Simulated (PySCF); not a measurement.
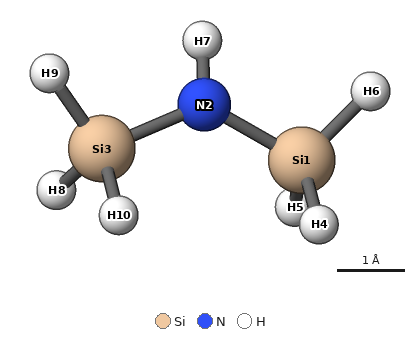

*The input geometry (ball-and-stick view, seen at a tilt; atoms are numbered from 1 in the order of the input).*

Bond lengths as drawn: H–N 1.01 Å, H–Si 1.46 to 1.47 Å and N–Si 1.73 Å.

Run report: Si₂NH₇, geometry relaxation

The run: geometry relaxation of Si₂NH₇, SMILES [SiH3]N[SiH3]. Method and program: PBE0-D3(BJ)/def2-SVPD geometry optimisation, gas phase (PySCF 2.14.0).

The input
```
{"job": {"xc": "PBE0", "basis": "def2-SVPD", "d3": "d3bj", "grid": 2, "kind": "geom"}, "charge": 0, "multiplicity": 1}
Si     1.374098     0.649378     0.383401
N     -0.257882     0.094154     0.550479
Si    -1.245921    -0.736641    -0.603789
H      2.165576    -0.474365    -0.111707
H      1.476865     1.775244    -0.553667
H      1.784299     1.072268     1.722751
H     -0.767684     0.516863     1.308929
H     -1.670730     0.147066    -1.697039
H     -2.414013    -1.209961     0.140009
H     -0.444608    -1.834004    -1.139367
```

The first line tells a small driver script what to run in PySCF; the rest is the geometry in Å.

Run as:
```bash
OMP_NUM_THREADS=1 python <driver script> task.json out
```

Log
```
step   0  E = -637.44099168  max force = 0.010102
step   1  E = -637.44419092  max force = 0.002453
step   2  E = -637.44430770  max force = 0.000975
step   3  E = -637.44433290  max force = 0.000602
step   4  E = -637.44436070  max force = 0.001003
step   5  E = -637.44444900  max force = 0.002273
step   6  E = -637.44452835  max force = 0.002394
step   7  E = -637.44460916  max force = 0.001201
step   8  E = -637.44464658  max force = 0.000783
step   9  E = -637.44466543  max force = 0.000866
step  10  E = -637.44468778  max force = 0.000779
step  11  E = -637.44469873  max force = 0.000416
optimisation converged
```

Trajectory as extended XYZ (Å, eV, eV/Å), 12 frames, from step=0 to step=11
```
10
Properties=species:S:1:pos:R:3:forces:R:3 step=0 energy=-17345.65289
Si    1.3741    0.6494    0.3834   -0.4444  -0.0975   0.0960
N    -0.2579    0.0941    0.5505   -0.0576   0.0367   0.0930
Si   -1.2459   -0.7366   -0.6038    0.1960   0.2495   0.3418
H     2.1656   -0.4744   -0.1117    0.4613  -0.3849  -0.2260
H     1.4769    1.7752   -0.5537    0.1881   0.4251  -0.3399
H     1.7843    1.0723    1.7228    0.3437   0.2031   0.4555
H    -0.7677    0.5169    1.3089   -0.1693   0.1377   0.2749
H    -1.6707    0.1471   -1.6970   -0.2277   0.2122  -0.4836
H    -2.4140   -1.2100    0.1400   -0.5195  -0.2751   0.1263
H    -0.4446   -1.8340   -1.1394    0.2294  -0.5069  -0.3382
10
Properties=species:S:1:pos:R:3:forces:R:3 step=1 energy=-17345.73995
Si    1.3667    0.6623    0.3958    0.1261   0.0777  -0.0386
N    -0.2939    0.1448    0.5481   -0.0152  -0.0013   0.0422
Si   -1.2728   -0.7336   -0.6001   -0.0898  -0.0368  -0.1187
H     2.2030   -0.4634   -0.1213   -0.0712  -0.0098   0.0091
H     1.5437    1.8157   -0.5474   -0.0258  -0.0382   0.0284
H     1.8612    1.0903    1.7397   -0.0470  -0.0324  -0.0152
H    -0.8047    0.5626    1.3193    0.0153  -0.0120  -0.0251
H    -1.7459    0.1112   -1.7463    0.0250  -0.0113   0.0477
H    -2.4797   -1.2677    0.1013    0.0517   0.0205   0.0214
H    -0.4772   -1.8589   -1.1786    0.0308   0.0436   0.0487
10
Properties=species:S:1:pos:R:3:forces:R:3 step=2 energy=-17345.74312
Si    1.3608    0.6611    0.3904    0.0502   0.0185   0.0141
N    -0.3009    0.1530    0.5552   -0.0119   0.0159   0.0091
Si   -1.2666   -0.7285   -0.6009   -0.0420  -0.0300  -0.0208
H     2.1682   -0.4804   -0.1326   -0.0153  -0.0086  -0.0084
H     1.5380    1.8107   -0.5530   -0.0034  -0.0007   0.0047
H     1.8597    1.0769    1.7341   -0.0017  -0.0056   0.0031
H    -0.8113    0.5697    1.3264    0.0042   0.0041  -0.0167
H    -1.7373    0.1139   -1.7462   -0.0005   0.0009   0.0061
H    -2.4657   -1.2731    0.1014    0.0036  -0.0032   0.0048
H    -0.4447   -1.8399   -1.1643    0.0169   0.0088   0.0040
10
Properties=species:S:1:pos:R:3:forces:R:3 step=3 energy=-17345.74381
Si    1.3625    0.6627    0.3907   -0.0048  -0.0309   0.0059
N    -0.3025    0.1596    0.5498   -0.0108   0.0236  -0.0042
Si   -1.2688   -0.7288   -0.6020    0.0221  -0.0167   0.0155
H     2.1568   -0.4854   -0.1370    0.0068   0.0009  -0.0087
H     1.5465    1.8142   -0.5479    0.0033   0.0101   0.0031
H     1.8597    1.0677    1.7381    0.0057  -0.0006   0.0028
H    -0.8129    0.5775    1.3197   -0.0092   0.0183  -0.0007
H    -1.7461    0.1083   -1.7475   -0.0105   0.0028  -0.0019
H    -2.4606   -1.2796    0.1071   -0.0034  -0.0056  -0.0008
H    -0.4344   -1.8330   -1.1605    0.0009  -0.0019  -0.0109
10
Properties=species:S:1:pos:R:3:forces:R:3 step=4 energy=-17345.74457
Si    1.3625    0.6622    0.3908   -0.0416  -0.0516   0.0097
N    -0.3075    0.1717    0.5462   -0.0019   0.0187  -0.0213
Si   -1.2685   -0.7290   -0.6019    0.0505  -0.0028   0.0442
H     2.1414   -0.4927   -0.1453    0.0142   0.0089  -0.0058
H     1.5575    1.8176   -0.5403    0.0061   0.0136   0.0027
H     1.8621    1.0531    1.7414    0.0126   0.0014   0.0013
H    -0.8191    0.5944    1.3126   -0.0093   0.0215  -0.0049
H    -1.7571    0.1001   -1.7481   -0.0140   0.0027  -0.0048
H    -2.4521   -1.2908    0.1124   -0.0069  -0.0090  -0.0064
H    -0.4190   -1.8234   -1.1572   -0.0097  -0.0034  -0.0148
10
Properties=species:S:1:pos:R:3:forces:R:3 step=5 energy=-17345.74697
Si    1.3638    0.6590    0.3937   -0.1169  -0.0800   0.0035
N    -0.3244    0.2202    0.5230    0.0243  -0.0091  -0.0513
Si   -1.2685   -0.7319   -0.5998    0.1059   0.0377   0.0881
H     2.0924   -0.5130   -0.1754    0.0299   0.0216   0.0052
H     1.6081    1.8333   -0.5009    0.0082   0.0185   0.0039
H     1.8680    0.9918    1.7581    0.0253   0.0022  -0.0007
H    -0.8419    0.6674    1.2712   -0.0145   0.0334  -0.0086
H    -1.8096    0.0612   -1.7473   -0.0191   0.0036  -0.0066
H    -2.4166   -1.3349    0.1387   -0.0118  -0.0169  -0.0152
H    -0.3711   -1.7899   -1.1507   -0.0314  -0.0108  -0.0183
10
Properties=species:S:1:pos:R:3:forces:R:3 step=6 energy=-17345.74913
Si    1.3653    0.6544    0.3980   -0.1231  -0.0637  -0.0060
N    -0.3378    0.2677    0.4920    0.0338  -0.0334  -0.0426
Si   -1.2683   -0.7363   -0.5961    0.1015   0.0546   0.0795
H     2.0560   -0.5247   -0.2022    0.0306   0.0211   0.0132
H     1.6617    1.8490   -0.4529    0.0034   0.0159   0.0043
H     1.8676    0.9278    1.7768    0.0275  -0.0010  -0.0015
H    -0.8622    0.7456    1.2164   -0.0133   0.0351  -0.0156
H    -1.8674    0.0181   -1.7411   -0.0152   0.0055  -0.0031
H    -2.3778   -1.3762    0.1706   -0.0097  -0.0200  -0.0160
H    -0.3368   -1.7621   -1.1508   -0.0355  -0.0140  -0.0121
10
Properties=species:S:1:pos:R:3:forces:R:3 step=7 energy=-17345.75133
Si    1.3677    0.6494    0.4041   -0.0618  -0.0174  -0.0140
N    -0.3448    0.3072    0.4557    0.0215  -0.0418   0.0021
Si   -1.2690   -0.7421   -0.5916    0.0462   0.0389   0.0272
H     2.0406   -0.5265   -0.2206    0.0146   0.0085   0.0121
H     1.7094    1.8645   -0.4006   -0.0045   0.0070   0.0030
H     1.8621    0.8692    1.7960    0.0164  -0.0063  -0.0020
H    -0.8768    0.8208    1.1501   -0.0081   0.0287  -0.0213
H    -1.9244   -0.0219   -1.7283   -0.0047   0.0065   0.0025
H    -2.3419   -1.4106    0.2038   -0.0008  -0.0146  -0.0088
H    -0.3227   -1.7468   -1.1581   -0.0189  -0.0094  -0.0009
10
Properties=species:S:1:pos:R:3:forces:R:3 step=8 energy=-17345.75234
Si    1.3682    0.6459    0.4079    0.0030   0.0188  -0.0098
N    -0.3470    0.3242    0.4378    0.0087  -0.0402   0.0358
Si   -1.2685   -0.7454   -0.5881   -0.0101   0.0114  -0.0145
H     2.0385   -0.5253   -0.2271   -0.0022  -0.0018   0.0034
H     1.7271    1.8722   -0.3725   -0.0050   0.0001   0.0017
H     1.8613    0.8391    1.8049    0.0029  -0.0066  -0.0015
H    -0.8839    0.8630    1.1095   -0.0035   0.0212  -0.0224
H    -1.9507   -0.0379   -1.7174    0.0013   0.0031   0.0038
H    -2.3239   -1.4291    0.2188    0.0046  -0.0053  -0.0010
H    -0.3209   -1.7433   -1.1630    0.0003  -0.0007   0.0043
10
Properties=species:S:1:pos:R:3:forces:R:3 step=9 energy=-17345.75286
Si    1.3681    0.6434    0.4106    0.0308   0.0273  -0.0048
N    -0.3490    0.3350    0.4280    0.0019  -0.0338   0.0445
Si   -1.2679   -0.7475   -0.5854   -0.0305  -0.0053  -0.0280
H     2.0332   -0.5257   -0.2329   -0.0080  -0.0047  -0.0028
H     1.7371    1.8769   -0.3536   -0.0037  -0.0022   0.0010
H     1.8622    0.8166    1.8101   -0.0039  -0.0038  -0.0003
H    -0.8895    0.8945    1.0796   -0.0021   0.0168  -0.0190
H    -1.9671   -0.0478   -1.7093    0.0028   0.0011   0.0033
H    -2.3105   -1.4435    0.2280    0.0046   0.0009   0.0029
H    -0.3165   -1.7387   -1.1647    0.0081   0.0036   0.0034
10
Properties=species:S:1:pos:R:3:forces:R:3 step=10 energy=-17345.75347
Si    1.3681    0.6400    0.4148    0.0401   0.0206   0.0007
N    -0.3515    0.3478    0.4172   -0.0043  -0.0186   0.0377
Si   -1.2674   -0.7506   -0.5815   -0.0321  -0.0177  -0.0270
H     2.0234   -0.5268   -0.2422   -0.0089  -0.0040  -0.0077
H     1.7493    1.8828   -0.3278   -0.0014  -0.0027   0.0001
H     1.8639    0.7855    1.8172   -0.0082   0.0007   0.0009
H    -0.8969    0.9389    1.0363   -0.0006   0.0095  -0.0112
H    -1.9880   -0.0603   -1.6975    0.0028  -0.0006   0.0015
H    -2.2923   -1.4635    0.2403    0.0022   0.0064   0.0050
H    -0.3082   -1.7307   -1.1661    0.0105   0.0062   0.0000
10
Properties=species:S:1:pos:R:3:forces:R:3 step=11 energy=-17345.75376
Si    1.3684    0.6378    0.4176    0.0214   0.0068   0.0021
N    -0.3531    0.3531    0.4138   -0.0031  -0.0078   0.0182
Si   -1.2672   -0.7528   -0.5790   -0.0148  -0.0125  -0.0119
H     2.0158   -0.5278   -0.2492   -0.0048  -0.0007  -0.0060
H     1.7542    1.8858   -0.3135    0.0010  -0.0010  -0.0003
H     1.8655    0.7678    1.8211   -0.0059   0.0026   0.0008
H    -0.9010    0.9653    1.0099    0.0000   0.0033  -0.0036
H    -1.9981   -0.0664   -1.6904    0.0008  -0.0012  -0.0006
H    -2.2826   -1.4748    0.2468   -0.0001   0.0059   0.0031
H    -0.3017   -1.7249   -1.1665    0.0055   0.0047  -0.0017
```

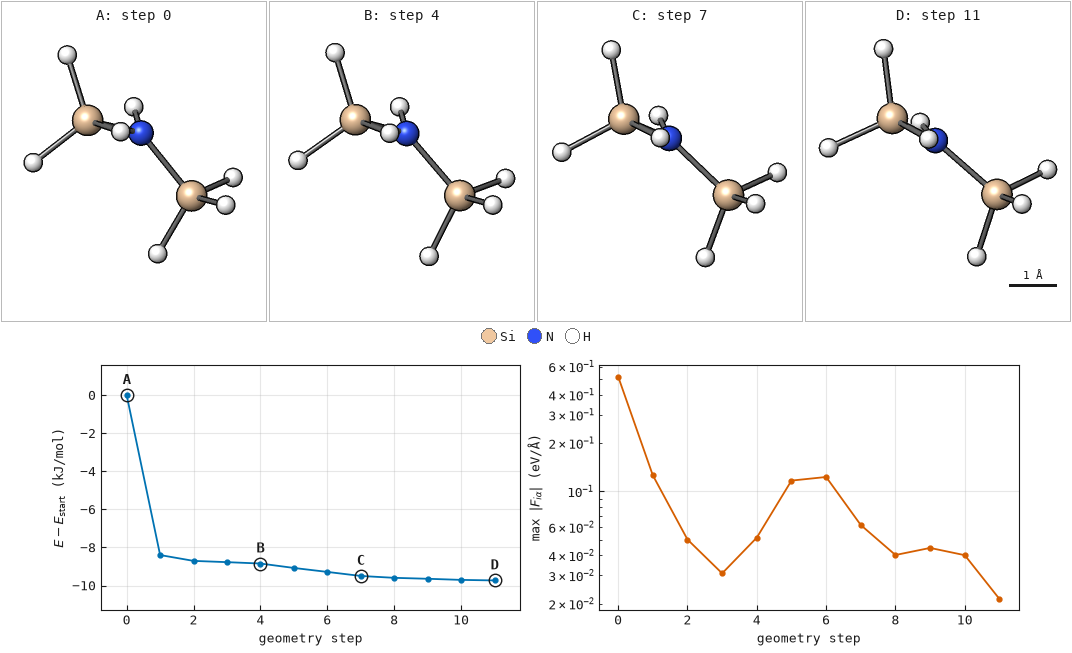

*Frames of the relaxation (ball-and-stick view, seen at a tilt) above the curves, on which the letters mark them (steps are counted from 0).*

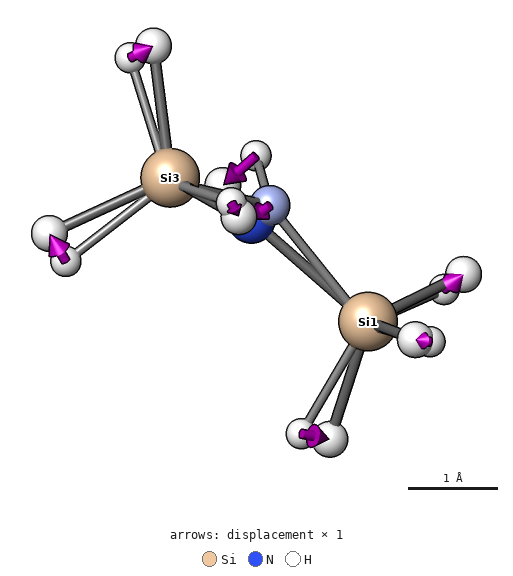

*Start (faint) and end (solid) with the displacements as pink arrows, at true length (ball-and-stick view, seen at a tilt). The two geometries are laid on each other by the best rigid fit.*

After 11 geometry steps the energy has fallen by 9.73 kJ/mol. Largest force component: 0.52 eV/Å at the start, 0.021 eV/Å at the end. The atom that moves furthest after the best rigid fit is H7 (0.54 Å). Largest moves by element: H 0.54 Å, N 0.29 Å, Si 0.04 Å. Among the contacts that change: Si1–H4 1.461 → 1.491 Å, Si1–H5 1.468 → 1.497 Å, N2–Si3 1.732 → 1.745 Å, N2–H7 1.007 → 1.015 Å. Among the angles that change: N2–Si1–H6 105.6° → 110.1°, H5–Si1–H6 110.1° → 107.5°, H4–Si1–H6 112.4° → 110.1°. (Atoms are counted from 1 in the order of the input.)

Key numbers

- outcome: converged
- total energy: −637.444699 hartree
- dipole moment: 0.84 D
- point group: C1
- hardware: 1 CPU thread, shared host
- wall time: 96 s
- peak memory: 0.56 GiB

Hardware: one thread of Arm Neoverse N1. The machine was shared with other jobs.
